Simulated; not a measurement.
# Atomic calculation, with input and output: Eu²⁺

Eu²⁺ (Z = 63, 61 electrons) in the configuration [Xe] 4f7 (high spin). Computed at this level: non-relativistic Kohn-Sham, exchange-only B88, spin-polarised, spherical densities, point nucleus (the in-house radial solver).

### The input
```
Z 63
configuration [Xe] 4f7
relativity non-relativistic
functional b88,
spin polarised
nucleus point
```

Energies in input and log are in hartree, lengths in bohr.

Hardware: 1 CPU thread, shared host.

### The program's output
```
1s      1   1.0000       -1674.38985033
2s      1   1.0000        -265.81159021
2p      1   3.0000        -252.69523145
3s      1   1.0000         -58.55879439
3p      1   3.0000         -52.74103405
3d      1   5.0000         -41.89244280
4s      1   1.0000         -11.79752670
4p      1   3.0000          -9.54393951
4d      1   5.0000          -5.53853140
4f      1   7.0000          -0.72467192
5s      1   1.0000          -1.91747597
5p      1   3.0000          -1.31618496
1s      2   1.0000       -1674.38980305
2s      2   1.0000        -265.80889244
2p      2   3.0000        -252.69375479
3s      2   1.0000         -58.44719574
3p      2   3.0000         -52.63917573
3d      2   5.0000         -41.81879859
4s      2   1.0000         -11.56746750
4p      2   3.0000          -9.31424160
4d      2   5.0000          -5.30996406
4f      2   0.0000          -0.52303003
5s      2   1.0000          -1.80532781
5p      2   3.0000          -1.22856705
Etot -10423.38271785268
Ekin 10423.382717333589
Encl -24711.7407002354
Eh 4095.453901517403
Exc -230.4786364682705
err 9.993028071092813e-09
it 16
```

### Orbitals

| orbital | occupation | energy (eV) | ⟨r⟩ (bohr) | outer maximum (bohr) |
| --- | --- | --- | --- | --- |
| 1s up | 1 | −45562.5 | 0.02408 | 0.0160 |
| 1s down | 1 | −45562.5 | 0.02408 | 0.0160 |
| 2s up | 1 | −7233.1 | 0.1026 | 0.0875 |
| 2s down | 1 | −7233.0 | 0.1026 | 0.0875 |
| 2p up | 3 | −6876.2 | 0.08705 | 0.0681 |
| 2p down | 3 | −6876.1 | 0.08705 | 0.0681 |
| 3s up | 1 | −1593.5 | 0.2656 | 0.244 |
| 3s down | 1 | −1590.4 | 0.2654 | 0.244 |
| 3p up | 3 | −1435.2 | 0.2554 | 0.231 |
| 3p down | 3 | −1432.4 | 0.2551 | 0.231 |
| 3d up | 5 | −1140.0 | 0.2270 | 0.185 |
| 3d down | 5 | −1137.9 | 0.2267 | 0.185 |
| 4s up | 1 | −321.027 | 0.6007 | 0.559 |
| 4s down | 1 | −314.767 | 0.6007 | 0.559 |
| 4p up | 3 | −259.704 | 0.6157 | 0.565 |
| 4p down | 3 | −253.453 | 0.6159 | 0.565 |
| 4d up | 5 | −150.711 | 0.6547 | 0.574 |
| 4d down | 5 | −144.491 | 0.6557 | 0.574 |
| 5s up | 1 | −52.177 | 1.461 | 1.31 |
| 5s down | 1 | −49.125 | 1.494 | 1.33 |
| 5p up | 3 | −35.815 | 1.647 | 1.43 |
| 5p down | 3 | −33.431 | 1.697 | 1.46 |
| 4f up | 7 | −19.719 | 0.8907 | 0.580 |
| 4f down | 0 | −14.232 | 0.9637 | 0.583 |

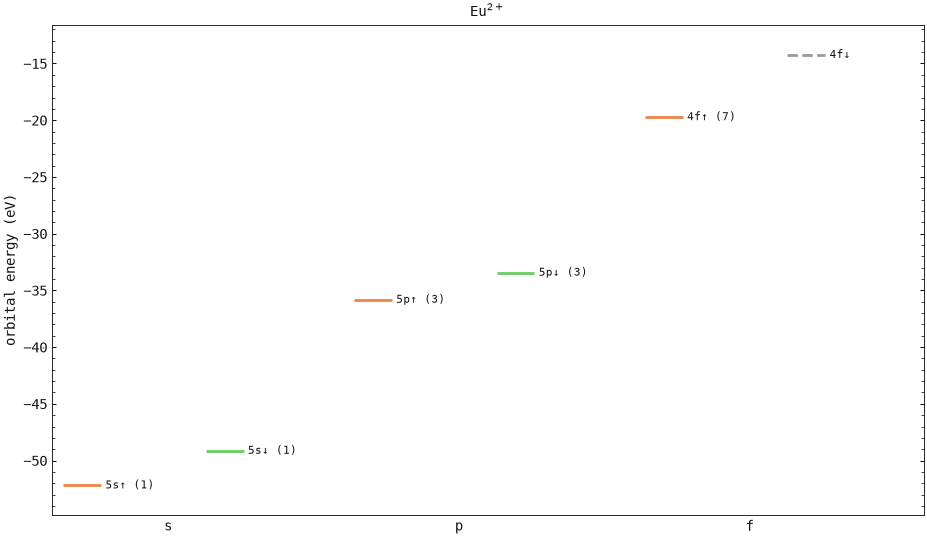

Fig. 1: The outer levels are drawn by angular momentum (occupations in brackets, up spins at the left of each column and down spins at the right, empty levels dashed). The highest occupied level is 4f up at −19.7 eV. From the top down the occupied levels run 4f up (−19.7 eV), 5p down (−33.4 eV), 5p up (−35.8 eV), 5s down (−49.1 eV), 5s up (−52.2 eV). The lowest empty level drawn is 4f down at −14.2 eV. The largest exchange splitting (down less up) among the shells drawn in both spins is that of 4f, 5.49 eV.

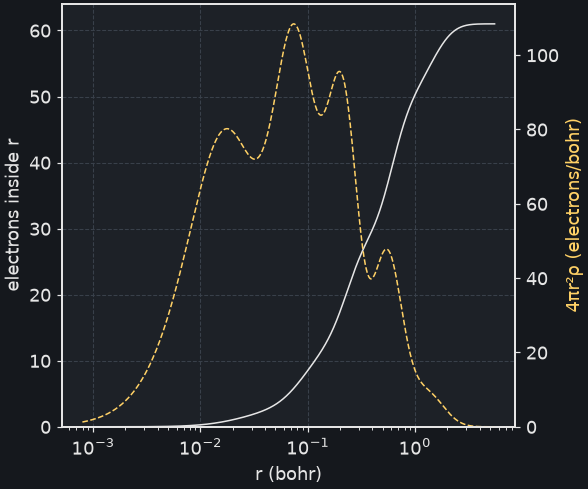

Fig. 2: The number of electrons inside radius r (solid) and the radial density 4πr²ρ (dashed). The count levels off at 61 electrons. Half of them lie within 0.416 bohr, 90 % within 1.40 bohr and 99 % within 2.56 bohr. The radial density has minima at 0.0321, 0.133 and 0.390 bohr, where the count stands at 2.0, 11.4 and 29.4; these part the shells that the density resolves.

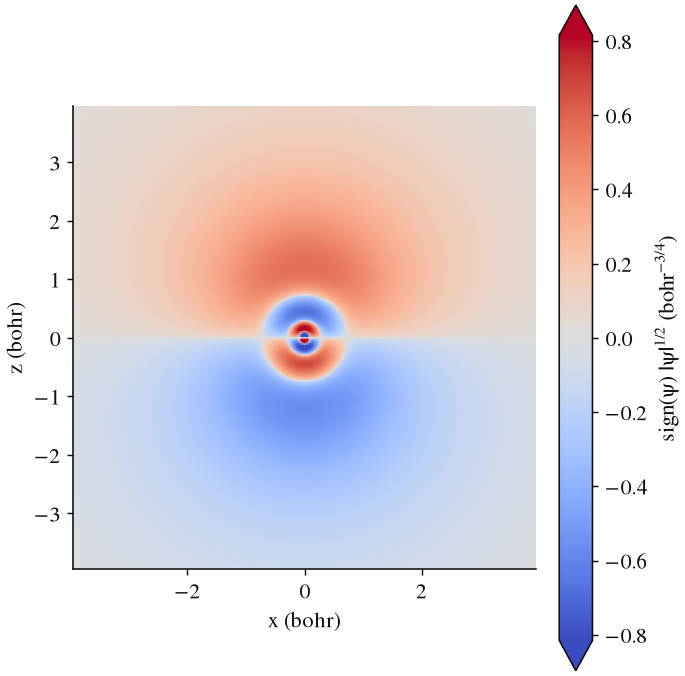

Fig. 3: The 5p(z) orbital of down spin. The radial function comes from the spherical calculation and is multiplied by a real spherical harmonic; the overall sign is chosen so that the largest lobe of P(r) is positive. In the xz plane through the nucleus, the colour gives the signed square root of ψ. It has the nodal plane xy and 3 radial nodes, at r = 0.101, 0.293 and 0.740 bohr. The outermost maximum of P² lies at 1.46 bohr, ⟨r⟩ = 1.70 bohr, 90 % of the charge lies within 2.49 bohr, and the eigenvalue is −33.4 eV, with 3 electrons in the shell for this spin.

### Summary

- outcome: converged
- total energy: −10423.3827 hartree
- kinetic energy: 10423.3827 hartree
- electron–nucleus energy: −24711.7407 hartree
- Hartree energy: 4095.4539 hartree
- exchange–correlation energy: −230.478636 hartree
- radius at density 0.001 e/bohr³: 3.52 bohr
- SCF iterations: 16

### Remarks

Relativity is left out, which matters for an atom this heavy.

The run behind this took 0.37 s of wall time on one thread (processor not recorded).
